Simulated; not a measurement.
Single-point calculation, with input and output: TaSi₂

TaSi₂ (Fd-3m, 6 atoms in the cell), set up with DFT, PBE, plane waves, PAW.

The structure was made by swapping elements on the sites of another compound; it need not be a known phase.

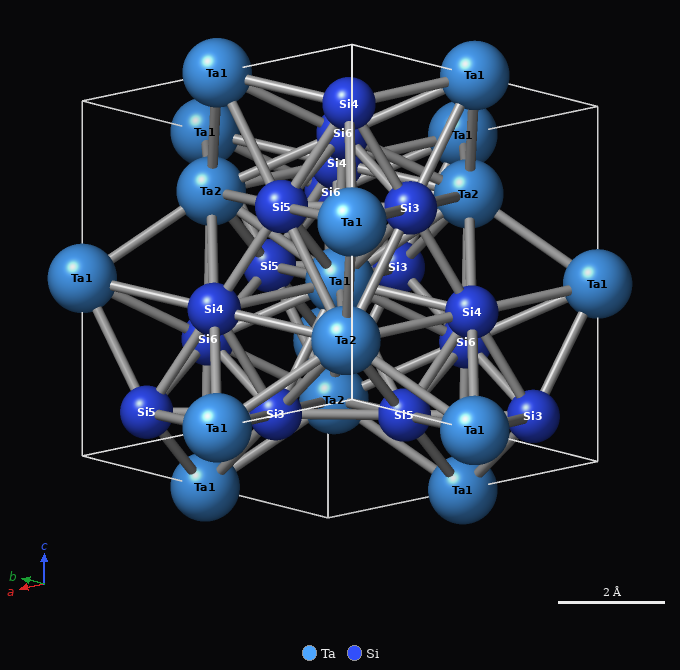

*The input geometry (ball-and-stick view of the cell 4 times as large as that of the calculation, set on its symmetry axes, seen at an oblique angle; atoms are numbered from 1 in the order of the input).*

Near neighbours in the crystal (not all of them lie inside the picture): Ta has 12 Si at 2.88 Å and 4 Ta at 3.01 Å; Si has 6 Si at 2.46 Å and 6 Ta at 2.88 Å.

**The input**
```yaml
crystal:
  lattice:
    - [0.0, 3.4738490188, 3.4738490188]
    - [3.4738490188, 0.0, 3.4738490188]
    - [3.4738490188, 3.4738490188, 0.0]
  atoms:
    - { symbol: Ta, position: [0.5, 0.5, 0.5] }
    - { symbol: Ta, position: [0.75, 0.75, 0.75] }
    - { symbol: Si, position: [0.125, 0.125, 0.125] }
    - { symbol: Si, position: [0.625, 0.125, 0.125] }
    - { symbol: Si, position: [0.125, 0.125, 0.625] }
    - { symbol: Si, position: [0.125, 0.625, 0.125] }
basis:
  ecutwfc: 420
kpoints:
  mp_grid: { grid: [10, 10, 10] }
hamiltonian:
  xc: pbe
scf:
  max_iter: 75
output:
  forces: true
  eigenvalues: true
  stress: true
```

Run on 1 thread of Intel Xeon (Granite Rapids), 176 GiB of memory available, shared host.

Launched with:
```bash
dft run input.yaml --threads 1 --pin off --max-ram 2560MiB --backend cpu --events-out ev --progress --plain --runs-dir out
```

**Output**
```
Error: YAML parse error: `scf.occupations.method` is required: fixed only where the cell keeps a band gap throughout the run, explicit beside scf.occupations.values (under evaluate: without them), else a smearing such as fermi_dirac (scf.occupations.width is optional; its entry in the input reference gives the default)
```

**Outcome**

| quantity | value |
| --- | --- |
| outcome | refused by the program |
| space group (tolerance 0.01 Å) | Fd-3m (227) |

**What went wrong**

The input was spoiled on purpose: no occupation method (`scf.occupations`). The program refused the input: “YAML parse error: `scf.occupations.method` is required: fixed only where the cell keeps a band gap throughout the run, explicit beside scf.occupations.values (under evaluate: without them), else a smearing such as fermi_dirac (scf.occupations.width is optional; its entry in the input reference gives the default)”

Time and hardware: the run behind this (6 atoms in its input) lasted 0.03 s of wall time on one thread of Intel Xeon 6975P-C (Granite Rapids). The machine was shared, and the program was a development build.
